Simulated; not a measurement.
GePH$_{5}$F$_{2}$: several calculations on one system

**1. Relaxation**

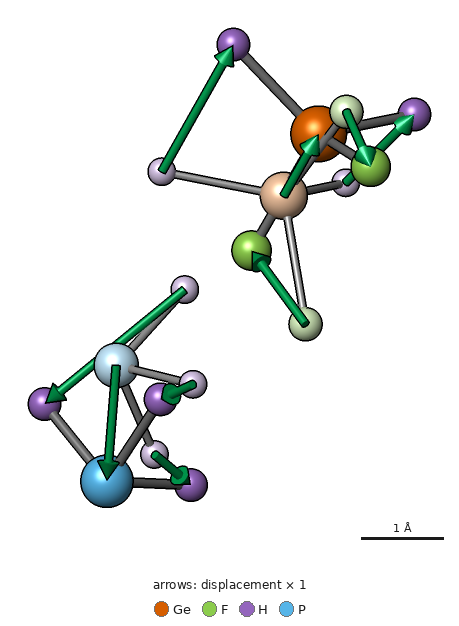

This is a relaxation of GePH5F2. The starting structure is drawn faded, the final one solid; green arrows show the displacements, at their true length. The two geometries are superimposed by the best rigid fit.

The picture is a ball-and-stick view, seen from a free direction.

The run was meant to prepare an end point of a later path (reaction) calculation, from a guessed geometry; whether the relaxed structure still is that end point isn't judged here.

Theory: RKS B3LYP/def2-SVP. Settings: no spin polarisation; force threshold 0.03 eV/Å; at most 50 steps.

Describe the change and its energy.

The atom that moves furthest after the best rigid fit is an H atom (2.26 Å). By element the largest moves are H 2.26 Å, P 1.46 Å, F 1.35 Å, Ge 0.96 Å. Among the contacts that change: Ge–P 3.481 → 5.622 Å, F–Ge 1.712 → 1.741 Å, H–P 1.423 → 1.429 Å, F–Ge 1.740 → 1.735 Å. The energy falls by 0.176 eV in 34 accepted moves (39 points after the start). The largest force component goes from 1.1 to 0.019 eV/Å. The line search rejected the trial steps at points 2, 7, 28, 30, 36 of the run, counted from 0. The forces were under the threshold at step 24 (counted from 0), but the run went on from there. Cost: 77 s on 2 threads of Arm Neoverse V2, on a shared host, peak memory 0.23 GiB.

**2. Relaxation**

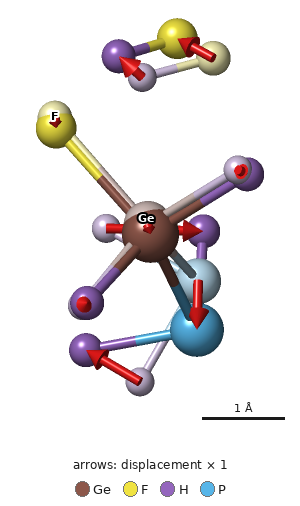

This is a relaxation of GePH5F2. The starting structure is drawn faded, the final one solid; red arrows show the displacements, at their true length. The two geometries are superimposed by the best rigid fit.

A ball-and-stick model, seen from a free direction.

The run was meant to prepare an end point of a later path (reaction) calculation, from a guessed geometry; whether the relaxed structure still is that end point isn't judged here.

Level of theory: RKS B3LYP/def2-SVP. Set-up: no spin polarisation; force threshold 0.03 eV/Å; at most 50 steps.

Q: Atoms of which element are displaced furthest, and by how much?

A: Hydrogen: up to 1.20 Å, against 0.64 Å for phosphorus.

Q: What did the optimiser do to the structure, and how much energy did it gain?

A: Over 14 accepted moves (16 points after the start) the energy falls by 7.71 kcal/mol. Largest force component: 0.96 eV/Å at the start, 0.022 eV/Å at the end. The line search rejected the trial steps at points 3, 5 of the run, counted from 0. An H atom moves most after the best rigid fit: 1.20 Å. Largest moves by element: H 1.20 Å, P 0.64 Å, F 0.56 Å, Ge 0.12 Å. Some distances before and after: Ge–P 2.288 → 2.322 Å, F–H 0.931 → 0.943 Å, H–P 1.437 → 1.429 Å. Bond angles that change, for instance: F–Ge–P 100.7° → 109.5°, H–Ge–P 117.7° → 113.2°, H–P–H 91.8° → 94.3°. Among other motions, groups turn about Ge–P by about 55°.

**3. Path**

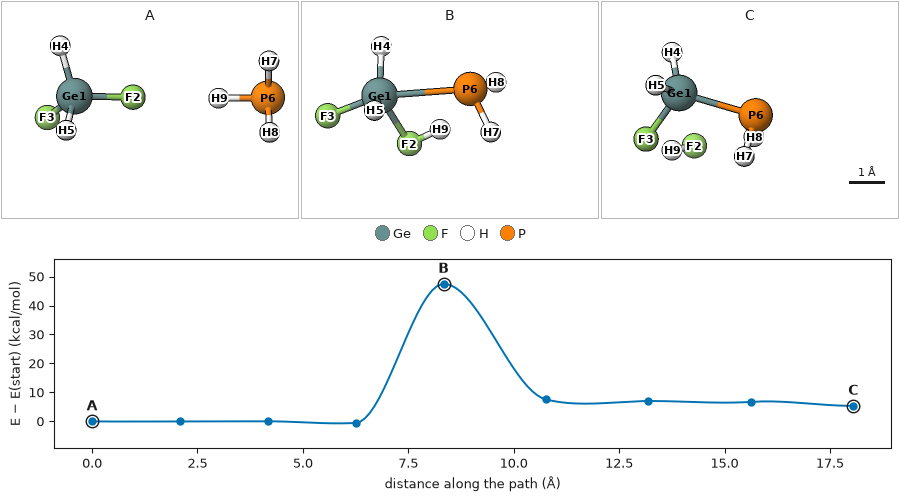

NEB run on GePH$_{5}$F$_{2}$, made up at the start of GeH$_{2}$F$_{2}$ and PH₃. Images are numbered from 0 (start) to 8 (end). Frames A to C are images 0, 4, 8. Style: ball-and-stick. Shown face on.

Theory: RKS B3LYP/def2-SVP. Run with 7 movable images; climbing image; force threshold 0.03 eV/Å; iteration limit 60; starting path through a guess of the saddle point.

Q: Describe the mechanism and the energy profile.

A: Breaking: Ge1–F2 (1.74 → 2.03 at the top → 3.24 Å), P6–H9 (1.43 → 1.88 at the top → 3.52 Å). Forming: F2–H9 (2.49 → 1.09 at the top → 0.94 Å), Ge1–P6 (5.62 → 2.68 at the top → 2.32 Å). The highest point, image 4, lies 47.5 kcal/mol above the start and 42.1 kcal/mol above the end; the end is at +5.4 kcal/mol relative to the start. Image 3 lies below both ends, at −0.5 kcal/mol, which points to an intermediate minimum that so few images don't resolve. The band converged in 46 iterations. The largest component of the band force went from 110 to 0.021 eV/Å. The climbing image converged on the top of the path. Its vibrational analysis gives one imaginary mode (713i cm⁻¹), as a transition state must have.

Limits of the set-up: the start holds two separate molecules, 2.5 Å apart at their closest, whose relative position is a soft coordinate and is computed without a dispersion correction.

Cost: 11 min on 2 threads of Arm Neoverse V2 (shared host), peak memory 0.24 GiB.
